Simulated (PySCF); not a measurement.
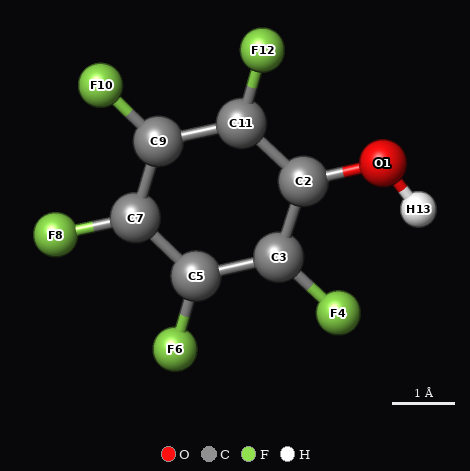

*The input geometry (ball-and-stick view, seen at a tilt; atoms are numbered from 1 in the order of the input).*

Bond lengths as drawn: C–C 1.39 to 1.40 Å, C–F 1.33 to 1.35 Å, C–O 1.34 Å and H–O 0.97 Å.

## Geometry relaxation, with input and output: C6HF5O

The run: geometry relaxation of C6HF5O (pentafluorophenol). Method and program: PBE0-D3(BJ)/def2-SVP geometry optimisation, gas phase (PySCF 2.14.0).

**The input**
```
{"job": {"xc": "PBE0", "basis": "def2-SVP", "d3": "d3bj", "grid": 1, "kind": "geom"}, "charge": 0, "multiplicity": 1}
O     -2.445377     0.588659     0.015469
C     -1.137810     0.300866     0.008628
C     -0.659366    -1.011430     0.043791
F     -1.571669    -2.002010     0.091131
C      0.696395    -1.306962     0.029090
F      1.109087    -2.573046     0.061777
C      1.619871    -0.267477    -0.022294
F      2.926913    -0.531653    -0.042413
C      1.170608     1.050319    -0.053512
F      2.051540     2.048278    -0.102358
C     -0.190979     1.330084    -0.036666
F     -0.603701     2.598163    -0.066768
H     -2.974287    -0.222818     0.038668
```

The first line tells a small driver script what to run in PySCF; the rest is the geometry in Å.

Run on 1 CPU thread, shared host.

Command:
```bash
OMP_NUM_THREADS=1 python <driver script> task.json out
```

**Log**
```
step   0  E = -802.21551091  max force = 0.012250
step   1  E = -802.18760731  max force = 0.054873
step   2  E = -802.20746465  max force = 0.041123
step   3  E = -802.21588900  max force = 0.012962
step   4  E = -802.21603853  max force = 0.005356
step   5  E = -802.21626406  max force = 0.001867
step   6  E = -802.21626275  max force = 0.001263
step   7  E = -802.21628008  max force = 0.000377
step   8  E = -802.21628149  max force = 0.000204
optimisation converged
```

**Trajectory as extended XYZ (Å, eV, eV/Å), 9 frames, from step=0 to step=8**
```
13
Properties=species:S:1:pos:R:3:forces:R:3 step=0 energy=-21829.39594
O    -2.4454    0.5887    0.0155   -0.0764   0.0685   0.0100
C    -1.1378    0.3009    0.0086    0.0153  -0.1617  -0.0048
C    -0.6594   -1.0114    0.0438   -0.5717  -0.4137   0.0249
F    -1.5717   -2.0020    0.0911    0.3876   0.4123  -0.0259
C     0.6964   -1.3070    0.0291    0.2131  -0.5512   0.0067
F     1.1091   -2.5730    0.0618   -0.1634   0.5511  -0.0217
C     1.6199   -0.2675   -0.0223    0.6277  -0.1344  -0.0056
F     2.9269   -0.5316   -0.0424   -0.5394   0.1145   0.0106
C     1.1706    1.0503   -0.0535    0.4202   0.4008  -0.0262
F     2.0515    2.0483   -0.1024   -0.3768  -0.4354   0.0269
C    -0.1910    1.3301   -0.0367   -0.3976   0.6299  -0.0100
F    -0.6037    2.5982   -0.0668    0.1847  -0.5298   0.0120
H    -2.9743   -0.2228    0.0387    0.2765   0.0492   0.0030
13
Properties=species:S:1:pos:R:3:forces:R:3 step=1 energy=-21828.63664
O     1.8488   -1.6946    0.0721    0.5876   0.5080  -0.0523
C     0.8870   -0.7653    0.0303   -0.3507   0.0882   0.0129
C     1.0932    0.5953   -0.0685   -0.7490   2.4886  -0.1327
F     2.2473    1.2578   -0.1332    0.9889  -1.0051   0.0302
C     0.0075    1.4865   -0.1061   -2.5562  -0.1779   0.0687
F     0.0251    2.8037   -0.2010    1.4540   0.3016  -0.0560
C    -1.2955    1.0082   -0.0432   -1.1822  -2.1472   0.1466
F    -2.4297    1.6836   -0.0763    0.3816   1.3011  -0.0887
C    -1.5216   -0.3683    0.0590    1.1642  -2.1710   0.1083
F    -2.6713   -1.0096    0.1214   -1.0764   0.9854  -0.0251
C    -0.4486   -1.2362    0.0949    2.8217   0.6157  -0.1020
F    -0.4395   -2.5474    0.1868   -1.5465  -0.4806   0.0714
H     2.6897   -1.2169    0.0243    0.0630  -0.3068   0.0187
13
Properties=species:S:1:pos:R:3:forces:R:3 step=2 energy=-21829.17699
O     1.8975   -1.6472    0.0677    0.1709   0.3901  -0.0299
C     0.8895   -0.7636    0.0302   -0.5482  -0.1811   0.0347
C     1.0631    0.6054   -0.0687   -0.2679   1.4474  -0.0692
F     2.2618    1.1910   -0.1293    0.3287  -0.6340   0.0250
C    -0.0312    1.4795   -0.1049   -1.0851   0.1733   0.0144
F     0.0739    2.7953   -0.2017    0.6932  -0.1211  -0.0136
C    -1.3225    0.9788   -0.0406   -0.6824  -1.0385   0.0577
F    -2.4207    1.7163   -0.0788    0.3762   0.4681  -0.0269
C    -1.5182   -0.4033    0.0616    0.2361  -1.3032   0.0637
F    -2.7174   -0.9566    0.1189   -0.3155   0.5204  -0.0175
C    -0.4371   -1.2711    0.0973    2.1146   0.5434  -0.0835
F    -0.4671   -2.5860    0.1904   -1.0699  -0.0931   0.0342
H     2.7207   -1.1415    0.0182    0.0492  -0.1716   0.0107
13
Properties=species:S:1:pos:R:3:forces:R:3 step=3 energy=-21829.40623
O     1.9316   -1.5920    0.0655    0.0274   0.0406   0.0015
C     0.8885   -0.7526    0.0311   -0.3516  -0.2952   0.0239
C     1.0376    0.6238   -0.0673    0.0795   0.0527   0.0060
F     2.2830    1.0967   -0.1227    0.0218   0.1499  -0.0084
C    -0.0604    1.4795   -0.1047    0.2309  -0.0139  -0.0108
F     0.1255    2.7816   -0.2042   -0.0654   0.0893  -0.0085
C    -1.3403    0.9459   -0.0402   -0.2089  -0.1526   0.0078
F    -2.3956    1.7369   -0.0745   -0.1174   0.1333  -0.0104
C    -1.5178   -0.4382    0.0591   -0.0688   0.0977  -0.0108
F    -2.7329   -0.9530    0.1168    0.0042   0.1225  -0.0100
C    -0.4154   -1.2748    0.0947    0.6665  -0.1245   0.0003
F    -0.5577   -2.5828    0.1903   -0.1961  -0.0942   0.0189
H     2.7460   -1.0740    0.0163   -0.0221  -0.0054   0.0004
13
Properties=species:S:1:pos:R:3:forces:R:3 step=4 energy=-21829.41030
O     1.9430   -1.5880    0.0641    0.0389  -0.0905   0.0150
C     0.8864   -0.7665    0.0319    0.1400  -0.0128  -0.0060
C     1.0427    0.6175   -0.0660   -0.2305   0.1879  -0.0019
F     2.2792    1.1163   -0.1224    0.0144  -0.1323   0.0090
C    -0.0551    1.4749   -0.1050    0.0477  -0.0545  -0.0041
F     0.1150    2.7803   -0.2034    0.0396  -0.0134  -0.0035
C    -1.3374    0.9399   -0.0412    0.0800  -0.0122   0.0023
F    -2.3931    1.7349   -0.0740    0.0020  -0.0364  -0.0057
C    -1.5049   -0.4431    0.0580   -0.2360   0.2754  -0.0189
F    -2.7367   -0.9139    0.1137    0.0274  -0.2030   0.0078
C    -0.4083   -1.2968    0.0963    0.0495   0.0682   0.0022
F    -0.5863   -2.6023    0.1944    0.0276   0.0318   0.0029
H     2.7479   -1.0564    0.0137   -0.0007  -0.0081   0.0008
13
Properties=species:S:1:pos:R:3:forces:R:3 step=5 energy=-21829.41643
O     1.9403   -1.5961    0.0648    0.0080   0.0474   0.0035
C     0.8922   -0.7622    0.0314   -0.0753  -0.0426   0.0013
C     1.0391    0.6231   -0.0664    0.0042   0.0081   0.0050
F     2.2803    1.1099   -0.1227   -0.0066   0.0067   0.0021
C    -0.0586    1.4793   -0.1052    0.0683  -0.0363  -0.0053
F     0.1165    2.7844   -0.2030    0.0042  -0.0128  -0.0043
C    -1.3426    0.9451   -0.0413   -0.0472  -0.0522   0.0082
F    -2.3995    1.7395   -0.0739    0.0311  -0.0159  -0.0084
C    -1.5100   -0.4378    0.0575   -0.0090   0.0960  -0.0126
F    -2.7298   -0.9400    0.1143    0.0239  -0.0162  -0.0010
C    -0.4045   -1.2843    0.0958   -0.0199   0.0037   0.0079
F    -0.5823   -2.5899    0.1944    0.0109   0.0076   0.0038
H     2.7513   -1.0741    0.0147    0.0074   0.0064  -0.0003
13
Properties=species:S:1:pos:R:3:forces:R:3 step=6 energy=-21829.41640
O     1.9428   -1.5881    0.0640   -0.0206  -0.0480   0.0121
C     0.8874   -0.7639    0.0315    0.0547  -0.0214  -0.0027
C     1.0397    0.6199   -0.0658   -0.0649   0.0432   0.0044
F     2.2812    1.1058   -0.1222   -0.0108  -0.0157   0.0034
C    -0.0562    1.4756   -0.1051    0.0621  -0.0032  -0.0077
F     0.1240    2.7799   -0.2030   -0.0307   0.0067  -0.0053
C    -1.3418    0.9438   -0.0410   -0.0603  -0.0066   0.0037
F    -2.3946    1.7426   -0.0746   -0.0068   0.0051  -0.0081
C    -1.5139   -0.4375    0.0575    0.0405  -0.0007  -0.0067
F    -2.7305   -0.9467    0.1147   -0.0030   0.0443  -0.0042
C    -0.4091   -1.2851    0.0964    0.0539  -0.0060   0.0060
F    -0.5859   -2.5907    0.1948   -0.0067   0.0007   0.0049
H     2.7492   -1.0586    0.0132   -0.0073   0.0017   0.0002
13
Properties=species:S:1:pos:R:3:forces:R:3 step=7 energy=-21829.41687
O     1.9425   -1.5914    0.0642   -0.0064  -0.0036   0.0081
C     0.8894   -0.7641    0.0314   -0.0030  -0.0194  -0.0013
C     1.0385    0.6207   -0.0657   -0.0004   0.0161   0.0048
F     2.2804    1.1052   -0.1220    0.0062   0.0097   0.0013
C    -0.0568    1.4769   -0.1053    0.0113  -0.0008  -0.0066
F     0.1186    2.7818   -0.2032    0.0057   0.0002  -0.0052
C    -1.3422    0.9443   -0.0409   -0.0151  -0.0046   0.0026
F    -2.3968    1.7407   -0.0742    0.0056   0.0011  -0.0082
C    -1.5110   -0.4367    0.0573   -0.0020   0.0071  -0.0057
F    -2.7294   -0.9412    0.1143   -0.0072  -0.0035  -0.0017
C    -0.4066   -1.2851    0.0963    0.0115  -0.0034   0.0065
F    -0.5844   -2.5906    0.1946   -0.0055   0.0006   0.0053
H     2.7500   -1.0638    0.0136   -0.0007   0.0006   0.0002
13
Properties=species:S:1:pos:R:3:forces:R:3 step=8 energy=-21829.41691
O     1.9418   -1.5927    0.0643    0.0028   0.0063   0.0067
C     0.8899   -0.7640    0.0312   -0.0041   0.0016  -0.0022
C     1.0389    0.6214   -0.0656   -0.0003  -0.0037   0.0059
F     2.2799    1.1086   -0.1221   -0.0011  -0.0105   0.0028
C    -0.0569    1.4768   -0.1055    0.0081  -0.0037  -0.0060
F     0.1193    2.7816   -0.2034   -0.0030   0.0003  -0.0051
C    -1.3427    0.9442   -0.0408   -0.0031   0.0058   0.0015
F    -2.3968    1.7411   -0.0740    0.0025  -0.0014  -0.0081
C    -1.5111   -0.4368    0.0571    0.0017   0.0064  -0.0055
F    -2.7294   -0.9421    0.1142   -0.0004   0.0002  -0.0020
C    -0.4061   -1.2847    0.0965   -0.0053   0.0001   0.0064
F    -0.5845   -2.5902    0.1947    0.0002  -0.0005   0.0053
H     2.7500   -1.0661    0.0136    0.0018  -0.0009   0.0003
```

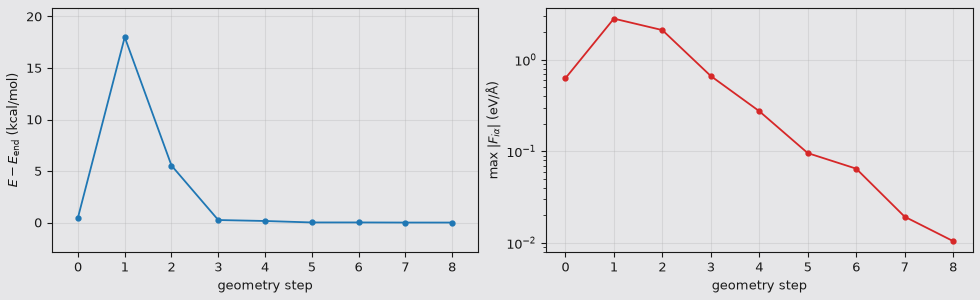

*Progress of the relaxation, step by step (steps are counted from 0).*

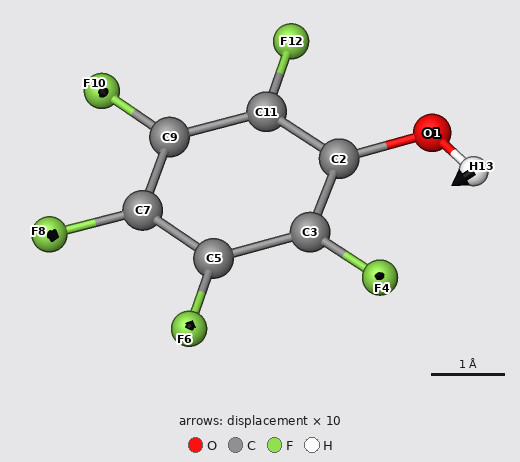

*The starting structure with the displacements as black arrows, magnified 10 times (ball-and-stick view, seen at a tilt). The two geometries are laid on each other by the best rigid fit.*

Over 8 geometry steps the energy falls by 0.48 kcal/mol. Largest force component: 0.63 eV/Å at the start, 0.011 eV/Å at the end. H13 moves most after the best rigid fit: 0.037 Å. By element the largest moves are H 0.037 Å, F 0.017 Å, C 0.008 Å, O 0.005 Å. Among the contacts that change: C3–F4 1.348 → 1.334 Å, C11–F12 1.334 → 1.321 Å. Among the angles that change: C2–O1–H13 110.7° → 108.6°. (Atoms are counted from 1 in the order of the input.)

**Key numbers**

```tsv
quantity	value
outcome	converged
total energy	−802.216281 hartree
dipole moment	2.06 D
point group	Cs
wall time	2.4 min
peak memory	0.76 GiB
```

Hardware: one thread of Intel Xeon Platinum 8488C. The machine was shared with other jobs.
